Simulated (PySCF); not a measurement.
# 4-cyanobenzaldehyde: a tour of settings, part 2 of 2

PySCF 2.14.0. Atoms count from 0.

## 4. Nuclear shieldings: B97-2/6-31G-J

The job: settings as JSON, then the geometry in Å.

```
{"job": {"kind": "nmr", "xc": "B97-2", "basis": "6-31G-J", "pop": false, "scf": {"aux": "def2-universal-jkfit"}}, "charge": 0, "multiplicity": 1}
N      4.091984     0.023447     0.644728
C      2.960155     0.017676     0.466225
C      1.562271     0.010106     0.245419
C      0.880382     1.217766     0.075552
C     -0.480907     1.203202    -0.139035
C     -1.175274    -0.007658    -0.186744
C     -2.628898    -0.003168    -0.417128
O     -3.300060     0.982347    -0.576080
C     -0.487326    -1.209584    -0.016519
C      0.875177    -1.205516     0.198919
H      1.425470     2.149078     0.114066
H     -1.035650     2.119727    -0.274183
H     -3.080364    -1.015040    -0.434600
H     -1.028408    -2.144087    -0.054432
H      1.417034    -2.130305     0.331898
```

Method: GIAO B97-2/6-31G-J NMR shielding, non-relativistic, gas phase.

Log:

```text
final grid: 138728 points
cycle   1  E = -437.4330082323  dE =  2.018e+00  |g| = 8.814e-01  |ddm| = 4.694e+00
cycle   2  E = -436.6563503795  dE =  7.767e-01  |g| = 2.104e+00  |ddm| = 4.177e+00
cycle   3  E = -437.6023077491  dE = -9.460e-01  |g| = 1.054e-01  |ddm| = 3.263e+00
cycle   4  E = -437.6037844003  dE = -1.477e-03  |g| = 8.073e-02  |ddm| = 2.361e-01
cycle   5  E = -437.6052499603  dE = -1.466e-03  |g| = 3.576e-02  |ddm| = 1.193e-01
cycle   6  E = -437.6055097385  dE = -2.598e-04  |g| = 9.206e-03  |ddm| = 4.098e-02
cycle   7  E = -437.6055260224  dE = -1.628e-05  |g| = 3.867e-03  |ddm| = 1.204e-02
cycle   8  E = -437.6055294486  dE = -3.426e-06  |g| = 1.190e-03  |ddm| = 5.955e-03
cycle   9  E = -437.6055298164  dE = -3.678e-07  |g| = 2.006e-04  |ddm| = 1.997e-03
cycle  10  E = -437.6055298245  dE = -8.059e-09  |g| = 9.736e-05  |ddm| = 3.447e-04
cycle  11  E = -437.6055298268  dE = -2.271e-09  |g| = 1.638e-05  |ddm| = 1.076e-04
cycle  12  E = -437.6055298268  dE = -4.866e-11  |g| = 1.134e-05  |ddm| = 4.039e-05
converged SCF energy = -437.6055298268

GIAO shielding tensors (ppm)
atom      isotropic    diamagn.    paramagn.     s11        s22        s33       span
  0 N      -39.513     335.928    -375.442   -180.459   -172.057    233.976    414.435
  1 C       70.540     265.762    -195.222    -47.684    -34.268    293.574    341.258
  2 C       71.351     264.558    -193.207    -31.173     70.415    174.810    205.983
  3 C       55.555     258.181    -202.626    -45.398     33.203    178.859    224.257
  4 C       61.671     261.163    -199.492    -38.490     29.679    193.823    232.313
  5 C       52.963     262.852    -209.889    -35.177     19.660    174.407    209.584
  6 C       -2.709     249.336    -252.045    -92.082    -10.313     94.269    186.351
  7 O     -367.444     393.294    -760.739  -1062.202   -438.729    398.598   1460.800
  8 C       56.034     260.793    -204.759    -38.579     24.138    182.544    221.123
  9 C       55.758     257.683    -201.924    -46.072     34.605    178.742    224.815
 10 H       25.129      29.685      -4.557     21.905     24.913     28.568      6.663
 11 H       24.607      31.003      -6.396     20.727     25.403     27.690      6.963
 12 H       22.238      26.663      -4.425     20.653     21.261     24.799      4.146
 13 H       25.413      30.689      -5.276     23.274     25.568     27.396      4.122
 14 H       25.123      29.451      -4.329     22.147     24.781     28.440      6.294
```

It took 29 s on 1 thread of Arm Neoverse N1, shared host; peak memory 0.79 GiB.

Key values: σ C6 -2.7, C5 53.0, C3 55.7, C4 58.9, H12 22.24, H11 25.01 ppm (means over like atoms).

## 5. Excited states and response: PW91/def2-SVPD

The job, as its differences from that of step 4:

```diff
@@ -1,2 +1,2 @@
-{"job": {"kind": "nmr", "xc": "B97-2", "basis": "6-31G-J", "pop": false, "scf": {"aux": "def2-universal-jkfit"}}, "charge": 0, "multiplicity": 1}
+{"job": {"kind": "uv", "xc": "PW91", "basis": "def2-SVPD", "nstates": 6, "ntriplets": 0, "tda": false}, "charge": 0, "multiplicity": 1}
 N      4.091984     0.023447     0.644728
```

Level: TDDFT PW91/def2-SVPD, vertical, gas phase, core orbitals frozen in the response.

Log:

```text
coarse grid: 13936 points
cycle   1  E = -437.0889323264  dE =  1.551e+00  |g| = 8.806e-01  |ddm| = 2.575e+01
cycle   2  E = -434.3108788415  dE =  2.778e+00  |g| = 2.922e+00  |ddm| = 7.072e+00
cycle   3  E = -437.0039181275  dE = -2.693e+00  |g| = 8.768e-01  |ddm| = 4.778e+00
cycle   4  E = -437.2510055715  dE = -2.471e-01  |g| = 1.899e-01  |ddm| = 2.635e+00
cycle   5  E = -437.2418151238  dE =  9.190e-03  |g| = 2.600e-01  |ddm| = 1.776e+00
cycle   6  E = -437.2587929957  dE = -1.698e-02  |g| = 8.103e-02  |ddm| = 7.615e-01
cycle   7  E = -437.2601026929  dE = -1.310e-03  |g| = 3.210e-02  |ddm| = 2.291e-01
cycle   8  E = -437.2603386141  dE = -2.359e-04  |g| = 1.181e-02  |ddm| = 9.702e-02
cycle   9  E = -437.2603733356  dE = -3.472e-05  |g| = 2.150e-03  |ddm| = 4.061e-02
cycle  10  E = -437.2603740765  dE = -7.410e-07  |g| = 1.320e-03  |ddm| = 9.396e-03
final grid: 138728 points
cycle  11  E = -437.3564976047  dE = -3.894e-05  |g| = 1.302e-02  |ddm| = 6.641e-01
cycle  12  E = -437.3562634147  dE =  2.342e-04  |g| = 3.539e-02  |ddm| = 1.716e-01
cycle  13  E = -437.3565313638  dE = -2.679e-04  |g| = 5.309e-03  |ddm| = 9.212e-02
cycle  14  E = -437.3565376948  dE = -6.331e-06  |g| = 9.997e-04  |ddm| = 2.278e-02
cycle  15  E = -437.3565379315  dE = -2.367e-07  |g| = 4.611e-04  |ddm| = 3.882e-03
cycle  16  E = -437.3565379683  dE = -3.684e-08  |g| = 2.376e-04  |ddm| = 1.194e-03
cycle  17  E = -437.3565379807  dE = -1.239e-08  |g| = 5.400e-05  |ddm| = 5.857e-04
cycle  18  E = -437.3565379813  dE = -6.438e-10  |g| = 2.458e-05  |ddm| = 2.257e-04
converged SCF energy = -437.3565379813

Static polarisability (au): isotropic 106.902, principal 54.537 97.352 168.816

Singlet excitations
state   eV       nm        f      main configurations
  1   2.8962    428.1   0.00002   H->L 1.00
  2   4.1781    296.7   0.00002   H->L+1 1.00
  3   4.2601    291.0   0.01936   H-2->L 0.84, H-1->L+1 0.12
  4   4.5256    274.0   0.39530   H-1->L 0.88
  5   4.9932    248.3   0.00001   H-3->L 1.00
  6   5.0350    246.2   0.00050   H->L+2 0.99
```

Run time: 1.7 min. Hardware: 1 thread of Arm Neoverse N1, shared host; peak memory 0.78 GiB.

Frontier orbitals and where they lie:

| orbital | eV | atoms |
| --- | --- | --- |
| HOMO−3 | -8.73 | N0 44 %, C1 33 %, C2 7 % |
| HOMO−2 | -7.63 | C3 23 %, C8 21 %, C4 19 % |
| HOMO−1 | -7.35 | C5 17 %, N0 16 %, C2 16 % |
| HOMO | -6.52 | O7 64 %, C6 15 %, H12 9 % |
| LUMO | -3.76 | O7 18 %, C6 16 %, C2 12 % |
| LUMO+1 | -2.34 | C3 22 %, C8 19 %, C4 19 % |
| LUMO+2 | -1.58 | C6 23 %, O7 15 %, C9 12 % |

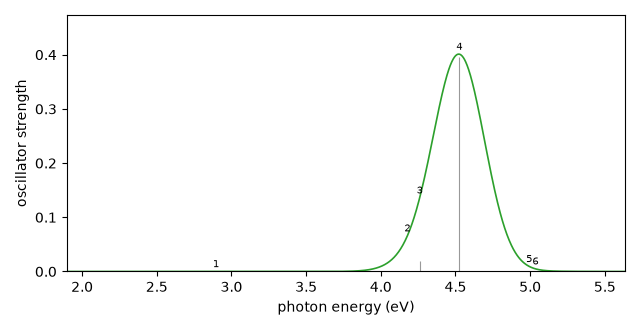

Absorption spectrum from the 6 singlet states computed; above the last one it falls off for lack of states. Lines are broadened to a width of 0.40 eV (Gaussian).

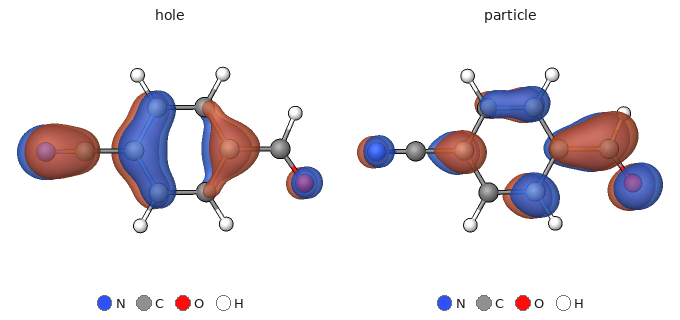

Leading natural transition orbitals of singlet state 4: the electron leaves the hole (left) for the particle orbital (right).

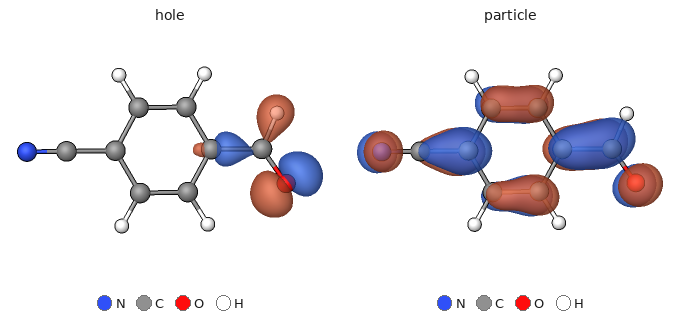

Leading natural transition orbitals of singlet state 1: the electron leaves the hole (left) for the particle orbital (right).

Ground-state properties from the same run:

| property | computed |
| --- | --- |
| dipole moment (D) | 2.27 |
| polarisability (Å³) | 15.84 |
| HOMO–LUMO gap (eV) | 2.76 |
| −ε(HOMO) (eV) | 6.52 |

## 6. Shielding tensors: PBE0/pcSseg-1 in chloroform

The job, as its differences from that of step 5:

```diff
@@ -1,2 +1,2 @@
-{"job": {"kind": "uv", "xc": "PW91", "basis": "def2-SVPD", "nstates": 6, "ntriplets": 0, "tda": false}, "charge": 0, "multiplicity": 1}
+{"job": {"kind": "nmr", "xc": "PBE0", "basis": "pcSseg-1", "solvent": "chloroform", "pop": false, "grid": 1}, "charge": 0, "multiplicity": 1}
 N      4.091984     0.023447     0.644728
```

With the program's defaults for keys left out, this is: GIAO PBE0/pcSseg-1 NMR shielding, non-relativistic, IEF-PCM chloroform.

Log:

```text
final grid: 64104 points
cycle   1  E = -437.1337118059  dE =  1.943e+00  |g| = 8.005e-01  |ddm| = 4.109e+00
cycle   2  E = -436.7393278585  dE =  3.944e-01  |g| = 1.620e+00  |ddm| = 2.877e+00
cycle   3  E = -437.2626676717  dE = -5.233e-01  |g| = 9.875e-02  |ddm| = 2.134e+00
cycle   4  E = -437.2643964228  dE = -1.729e-03  |g| = 6.102e-02  |ddm| = 1.560e-01
cycle   5  E = -437.2651790895  dE = -7.827e-04  |g| = 2.622e-02  |ddm| = 7.395e-02
cycle   6  E = -437.2653087974  dE = -1.297e-04  |g| = 6.748e-03  |ddm| = 2.481e-02
cycle   7  E = -437.2653179930  dE = -9.196e-06  |g| = 2.308e-03  |ddm| = 7.068e-03
cycle   8  E = -437.2653191637  dE = -1.171e-06  |g| = 7.510e-04  |ddm| = 2.964e-03
cycle   9  E = -437.2653192983  dE = -1.346e-07  |g| = 1.923e-04  |ddm| = 1.049e-03
cycle  10  E = -437.2653193070  dE = -8.668e-09  |g| = 4.002e-05  |ddm| = 2.474e-04
cycle  11  E = -437.2653193072  dE = -2.669e-10  |g| = 2.573e-05  |ddm| = 8.763e-05
converged SCF energy = -437.2653193072

GIAO shielding tensors (ppm)
atom      isotropic    diamagn.    paramagn.     s11        s22        s33       span
  0 N      -39.055     341.722    -380.776   -182.930   -168.358    234.124    417.054
  1 C       60.332     257.434    -197.102    -63.664    -46.958    291.618    355.282
  2 C       65.393     259.214    -193.821    -41.978     68.898    169.259    211.237
  3 C       45.640     248.444    -202.804    -60.976     22.247    175.648    236.624
  4 C       52.715     250.397    -197.682    -52.434     20.289    190.290    242.724
  5 C       43.970     262.958    -218.988    -49.649     13.298    168.260    217.908
  6 C      -12.560     241.242    -253.802    -94.880    -28.932     86.132    181.012
  7 O     -312.383     399.094    -711.477   -930.321   -392.997    386.168   1316.490
  8 C       45.759     250.614    -204.855    -54.922     12.494    179.705    234.627
  9 C       45.096     248.201    -203.105    -63.249     22.962    175.575    238.824
 10 H       23.305      30.183      -6.878     19.503     22.884     27.528      8.025
 11 H       22.996      31.780      -8.784     18.754     23.498     26.736      7.982
 12 H       21.411      26.625      -5.214     18.672     21.675     23.886      5.214
 13 H       23.344      31.355      -8.011     20.582     23.462     25.989      5.406
 14 H       23.252      29.995      -6.743     19.725     22.596     27.434      7.709
```

Run time: 34 s. Hardware: 1 thread of Arm Neoverse N1, shared host; peak memory 1.1 GiB.

Key values: δ C6 200.2, C5 143.6, C3 142.2, C4 138.4, H12 10.29, H11 8.53 ppm (means over like atoms).

## 7. Comparing the runs: NMR shifts

Isotropic shieldings (ppm) of some atoms, chosen among heavy atoms and hydrogens apart, means over like atoms, with basis size and wall time:

| run | C6 | C3 | C1 | H11 | H10 | N0 | O7 | functions | time |
| --- | --- | --- | --- | --- | --- | --- | --- | --- | --- |
| BHandHLYP/def2-SVPD | 7.9 | 61.6 | 83.9 | 23.64 | 23.86 | -24.9 | -278.9 | 243 | 73 s |
| B97-2/6-31G-J | -2.7 | 55.7 | 70.5 | 25.01 | 25.13 | -39.5 | -367.4 | 140 | 29 s |
| PBE0/pcSseg-1 in chloroform | -12.6 | 45.4 | 60.3 | 23.17 | 23.28 | -39.1 | -312.4 | 195 | 34 s |

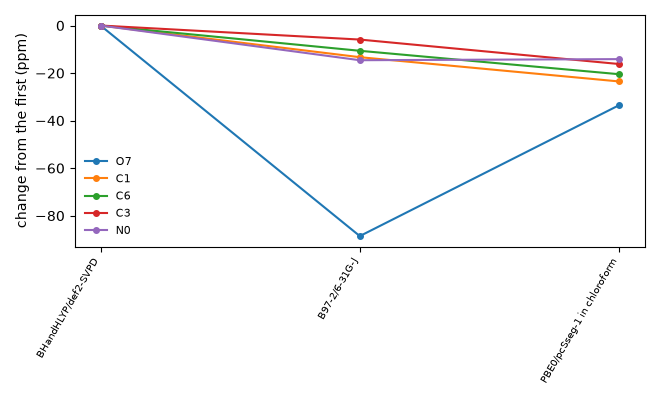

How five of the tabulated atoms move from run to run.

## 8. Outcome

What follows sums up all 2 parts.

```
                                                                     quantity                                         value
                          largest coupling of the table (CAM-B3LYP/6-31++G**)                      1J(C,H) C6–H12, 181.4 Hz
13C shifts against TMS (BHandHLYP/def2-SVPD, means over atoms taken as alike)  186.1, 138.0, 132.5, 130.4, 118.6, 110.2 ppm
 1H shifts against TMS (BHandHLYP/def2-SVPD, means over atoms taken as alike)                         10.16, 8.44, 8.22 ppm
                                 15N shifts against NH3 (BHandHLYP/def2-SVPD)                                     292.7 ppm
                                 17O shifts against H2O (BHandHLYP/def2-SVPD)                                     616.2 ppm
                                        surface potential, least and greatest                            -1.61 V and 1.63 V
                                              lowest singlet (PW91/def2-SVPD)                   2.90 eV (428 nm), f = 0.000
                                     brightest single state of those computed                   state 4, 4.53 eV, f = 0.395
                                                 range of the shielding of O7                          -367.4 to -278.9 ppm
```

**Reading.** Single values in the summary come from the first run of each kind that ended normally (CAM-B3LYP/6-31++G**; BHandHLYP/def2-SVPD; PW91/def2-SVPD), which need not be the best level. In the run at CAM-B3LYP/6-31++G**, the largest coupling of the table is C6–H12, 181.4 Hz, of which the Fermi-contact term gives 181.2 Hz. Couplings across rotatable bonds belong to this one conformer; where others are populated, the observed values are averages. At BHandHLYP/def2-SVPD: The largest span, 1278 ppm, is at O7, where the paramagnetic term is -663 ppm. NICS(1)zz of -28 ppm above the planar ring from C2 marks a diatropic (aromatic) ring current. At BHandHLYP/def2-SVPD, counted by nearest atom on the grid, the HOMO lies on C2, C5 about 22 % each; N0 15 %, the LUMO on C2, C5, C6 about 14 % each; O7 13 %. The first singlet state (HOMO→LUMO 1.00) lies at 2.90 eV and is dark; of the 6 states computed, the strongest absorption comes from state 4 at 4.53 eV. Across the 3 runs the shielding of O7 moves most, between -367.4 (B97-2/6-31G-J) and -278.9 ppm (BHandHLYP/def2-SVPD). Couplings from bases without tight functions are rough.
